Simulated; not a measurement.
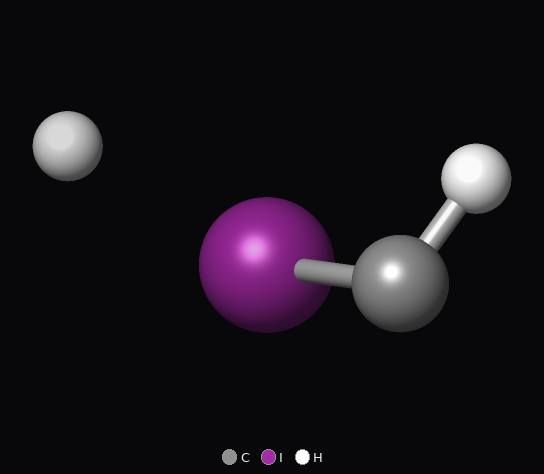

State: charge −1, singlet. Computed geometry: PBE0-D4/def2-TZVPD optimisation. No frequency run is at hand to confirm it as a minimum. Method: RHF-CCSD(T), frozen core/def2-TZVPPD, core potentials on I.

**Give the T1 diagnostic at this level.**

0.029.

Run time: the CCSD(T)/def2-TZVPPD run behind this (4 atoms in its input) took 49 s (wall time) on 2 threads of AMD EPYC 7571. The host was shared with other jobs. The program was a development build.
